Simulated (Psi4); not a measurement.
# BClF2 (chlorodifluoroborane): wB97X-V/aug-cc-pVDZ

What is the vertical ionisation energy of BClF2 (chlorodifluoroborane) at wB97X-V/aug-cc-pVDZ? 

Program for the calculation: Psi4 1.11.

## 1. The molecule

The species is BClF2 (4 atoms), meant as a singlet with charge 0. As SMILES, `FB(F)Cl`. Geometry: relaxed at PBE0-D4/def2-TZVP.

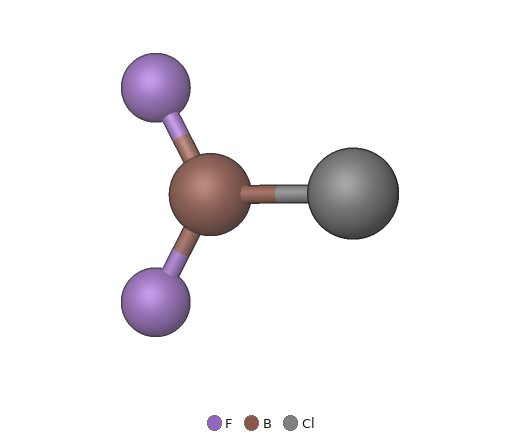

Viewed from a chosen angle; fluorine purple, boron brown, chlorine grey.

## 2. A single-point energy at wB97X-V/aug-cc-pVDZ

calc.dat

```
memory 1600 MB

molecule m {
  0 1
  F
  B 1 1.31045
  F 2 1.310267 1 119.00197
  Cl 2 1.73969 3 120.50141 1 179.99239
  symmetry c1
}

set {
  basis aug-cc-pVDZ
  puream true
  e_convergence 1e-09
  d_convergence 1e-08
  scf_type pk
  dft_radial_points 99
  dft_spherical_points 590
}

energy("wb97x-v")
print_variables()
```

Launch:

```bash
$ psi4 -n 1 calc.dat calc.out
```

calc.out:

```text
[...]
  Running in c1 symmetry.
[...]
  Nuclear repulsion =  142.136297037602844
[...]
  Multiplicity = 1
[...]
  Nalpha       = 20
  Nbeta        = 20
[...]
    Number of basis functions: 96
[...]
   @RKS iter   1:  -684.71270722469899   -4.91474e-01   4.84612e-03 ADIIS/DIIS
[...]
   @RKS iter  11:  -684.78475840319754   -7.04858e-12   4.40349e-09 DIIS
[...]
    Orbital Energies [Eh]
    ---------------------
    Doubly Occupied:
       1A   -101.559801     2A    -24.828957     3A    -24.828905
       4A     -9.589591     5A     -7.342740     6A     -7.336713
       7A     -7.335077     8A     -7.032538     9A     -1.406986
      10A     -1.377216    11A     -0.999833    12A     -0.730408
      13A     -0.686647    14A     -0.649620    15A     -0.642471
      16A     -0.578610    17A     -0.566832    18A     -0.535494
      19A     -0.469794    20A     -0.456942
[...]
  @RKS Final Energy:  -684.78475840319754
   => Energetics <=
    Nuclear Repulsion Energy =            142.1362970376028443
    One-Electron Energy =               -1229.2610866412705946
    Two-Electron Energy =                 441.5147650557357792
    DFT Exchange-Correlation Energy =     -39.3412839143971595
    Empirical Dispersion Energy =           0.0000000000000000
    VV10 Nonlocal Energy =                  0.1665500591316720
    Total Energy =                       -684.7847584031975430
[...]
 Multipole Moments:
 ------------------------------------------------------------------------------------
     Multipole            Electronic (a.u.)      Nuclear  (a.u.)        Total (a.u.)
 ------------------------------------------------------------------------------------
 L = 1.  Multiply by 2.5417464519 to convert [e a0] to [Debye]
 Dipole X            :          0.0001935           -0.0001291            0.0000644
 Dipole Y            :         -1.0233238            1.0795138            0.0561900
 Dipole Z            :         -0.6023599            0.6358196            0.0334597
 Magnitude           :                                                    0.0653978
[...]
```

It took 67 s on 1 thread of Intel Xeon Platinum 8259CL at 2.50GHz (Skylake/Cascade Lake), shared host; peak memory 0.83 GiB.

## 3. The doublet cation at the same level

calc.dat

```
memory 1600 MB

molecule system {
  1 2
  F     -0.173700    -1.254300    -0.546300
  B     -0.067100    -0.041300    -0.062000
  F     -1.011600     0.830100    -0.317700
  Cl     1.307900     0.405300     0.905700
  units angstrom
  symmetry c1
}

set globals {
  basis aug-cc-pVDZ
  reference uks
  puream true
  e_convergence 1e-09
  d_convergence 1e-08
  scf_type pk
  dft_radial_points 99
  dft_spherical_points 590
  maxiter 100
}

e, wfn = energy("wb97x-v", return_wfn=True)
```

Launch:

```bash
$ psi4 calc.dat calc.out -n 1
```

calc.out:

```text
[...]
  Running in c1 symmetry.
[...]
  Nuclear repulsion =  142.136300753478139
[...]
  Multiplicity = 2
[...]
  Nalpha       = 20
  Nbeta        = 19
[...]
    Number of basis functions: 96
[...]
   @UKS iter   1:  -684.20826794836239    1.29656e-02   5.08675e-03 DIIS/ADIIS
[...]
   @UKS iter  14:  -684.30913600945985   -9.89075e-12   7.06527e-09 DIIS
[...]
   @S^2 Observed:                7.527726472E-01
[...]
    Orbital Energies [Eh]
    ---------------------
    Alpha Occupied:
       1A   -101.974879     2A    -25.070330     3A    -25.070286
       4A     -9.998027     5A     -7.761829     6A     -7.745814
       7A     -7.738805     8A     -7.300693     9A     -1.642557
      10A     -1.613125    11A     -1.381107    12A     -0.980999
      13A     -0.931990    14A     -0.931538    15A     -0.882584
      16A     -0.858395    17A     -0.815565    18A     -0.810188
      19A     -0.805988    20A     -0.791043
    Alpha Virtual:
      21A     -0.178944    22A     -0.146403    23A     -0.101103
      24A     -0.075680    25A     -0.075586    26A     -0.075540
[...]
  @UKS Final Energy:  -684.30913600945985
   => Energetics <=
    Nuclear Repulsion Energy =            142.1363007534781389
    One-Electron Energy =               -1217.1389602247995754
    Two-Electron Energy =                 429.6727280202006796
    DFT Exchange-Correlation Energy =     -39.1430781873168172
    Empirical Dispersion Energy =           0.0000000000000000
    VV10 Nonlocal Energy =                  0.1638736289779527
    Total Energy =                       -684.3091360094597349
[...]
 Multipole Moments:
 ------------------------------------------------------------------------------------
     Multipole            Electronic (a.u.)      Nuclear  (a.u.)        Total (a.u.)
 ------------------------------------------------------------------------------------
 L = 1.  Multiply by 2.5417464519 to convert [e a0] to [Debye]
 Dipole X            :          0.2423901            0.9901965            1.2325866
 Dipole Y            :          0.0790308            0.3216348            0.4006656
 Dipole Z            :          0.1708272            0.6969061            0.8677334
 Magnitude           :                                                    1.5597320
[...]
```

Run time: 91 s. Hardware: 1 thread of Intel Xeon Platinum 8259CL at 2.50GHz (Skylake/Cascade Lake), shared host; peak memory 0.84 GiB.

## 4. Results

Level: wB97X-V/aug-cc-pVDZ.

```
                                          quantity          value
                       singlet BClF2: total energy  -684.78476 Eh
                      singlet BClF2: dipole moment         0.17 D
                        singlet BClF2: HOMO energy      -12.43 eV
                        singlet BClF2: LUMO energy        1.13 eV
                      singlet BClF2: HOMO–LUMO gap       13.57 eV
                      doublet cation: total energy  -684.30914 Eh
doublet cation: HOMO energy (highest over α and β)      -21.53 eV
 doublet cation: LUMO energy (lowest over α and β)      -13.47 eV
                              doublet cation: ⟨S²⟩          0.753
vertical ionisation energy (to the doublet cation)      12.942 eV
```

**Reading.** Removing an electron at fixed nuclei costs 12.94 eV (298 kcal/mol). The negative HOMO energy of the first species, 12.43 eV, lies 0.51 eV below that difference.
